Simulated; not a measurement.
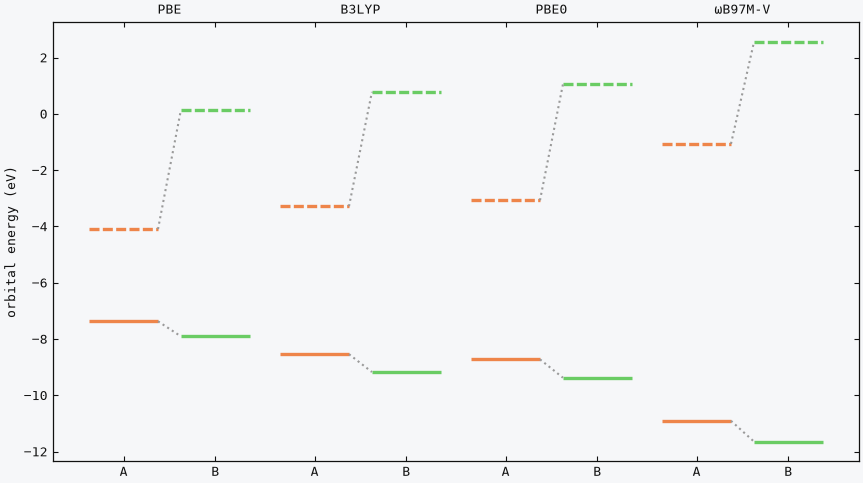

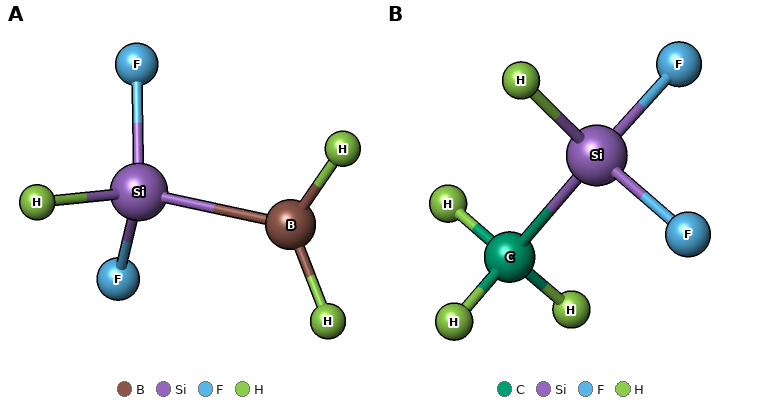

One change: A, BSiH₃F₂ (SMILES B[SiH](F)F), becomes B, CH₄F₂Si (SMILES C[SiH](F)F). BH₂ on Si is replaced by CH₃. HOMO (solid) and LUMO (dashed) computed in def2-TZVPP at PBE0-D4/def2-TZVP geometries, both minima by their frequencies, gas phase. Empty levels above zero depend strongly on the basis.

What does the change do to HOMO and LUMO?

Answer. PBE: the HOMO falls by 0.54 eV, the LUMO rises by 4.24 eV, and the separation goes from 3.28 to 8.05 eV. B3LYP: the HOMO falls by 0.63 eV, the LUMO rises by 4.06 eV, and the separation goes from 5.26 to 9.95 eV. PBE0: the HOMO falls by 0.65 eV, the LUMO rises by 4.12 eV, and the separation goes from 5.65 to 10.42 eV. ωB97M-V: the HOMO falls by 0.74 eV, the LUMO rises by 3.61 eV, and the separation goes from 9.84 to 14.18 eV.

Do the functionals agree on the effect?

Answer. They agree on the direction for both levels; the HOMO shift lies between −0.74 and −0.54 eV and the LUMO shift between 3.61 and 4.24 eV, while the separations themselves differ by up to 6.6 eV between functionals.
